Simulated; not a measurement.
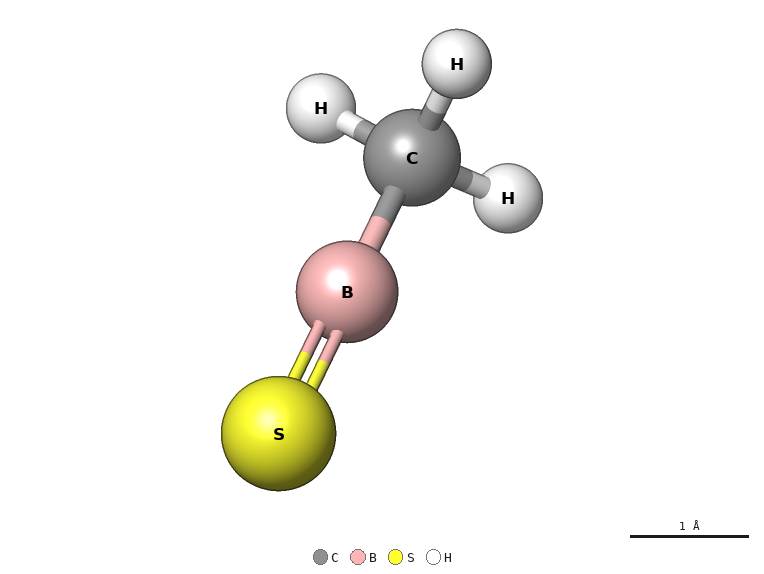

Ball-and-stick drawing of a structure.

The geometry was computed by an optimisation with PBE0-D4/def2-TZVP. No frequency run is at hand to confirm it as a minimum.

> Count the atoms of each element.

CH3BS, 6 atoms: 1 carbon, 3 hydrogen, 1 boron and 1 sulfur.

> How many bonds of each kind are drawn?

3 C–H, 1 C–B, 1 B–S.

> Give a SMILES string for it.

CB=S

Timing: the PBE0-D4/def2-TZVP relaxation behind this (6 atoms in its input) took 2.3 s on 2 threads of AMD EPYC 9B45. The host was shared, and the program was a development build.
